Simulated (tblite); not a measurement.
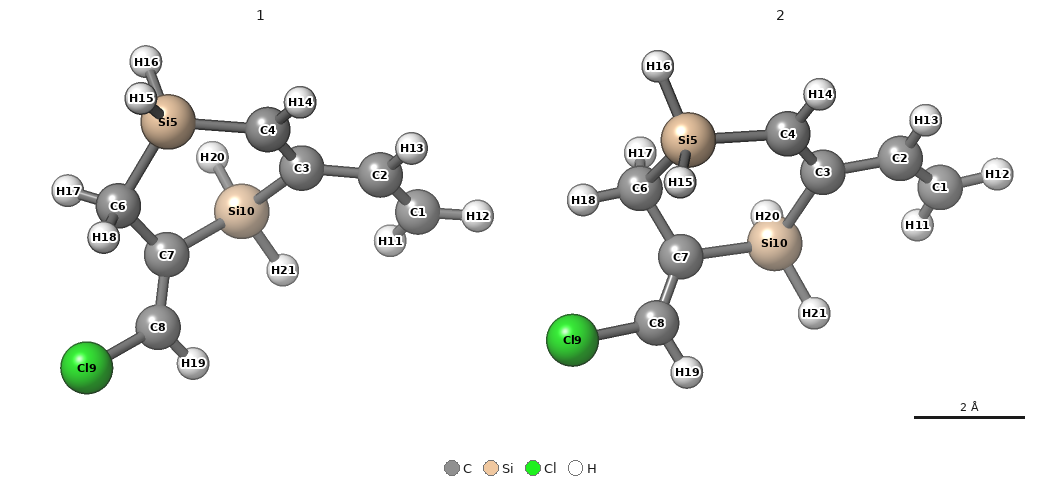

Two geometries of C7H11ClSi2, drawn at one scale. One is the start of a relaxation, the other its converged end. The picture is a ball-and-stick view, seen at a tilt.

Theory: GFN2-xTB geometry optimisation, gas phase in tblite 0.8.0. 

**Which geometry has the lower energy?**

Structure 2 is the relaxed one. After 174 geometry steps the energy has fallen by 12.5 kcal/mol. The largest move after the best rigid fit is that of H15, 1.61 Å. Largest moves by element: H 1.61 Å, Cl 0.81 Å, Si 0.66 Å, C 0.61 Å. Among the contacts that change: Si5–Si10 3.067 → 3.497 Å, Si5–C6 1.842 → 1.907 Å, C4–Si5 1.825 → 1.879 Å, C3–Si10 1.849 → 1.898 Å. Among the angles between lasting bonds that change: C4–Si5–C6 115.3° → 106.8°, H15–Si5–H16 103.7° → 110.3°, C4–C3–Si10 115.6° → 122.2°. Groups turn about Si5–C6 by about 75°, C4–Si5 by about 55°, C6–C7 by about 45°. The run took 3.7 s on 1 thread of Arm Neoverse N1, on a shared host.
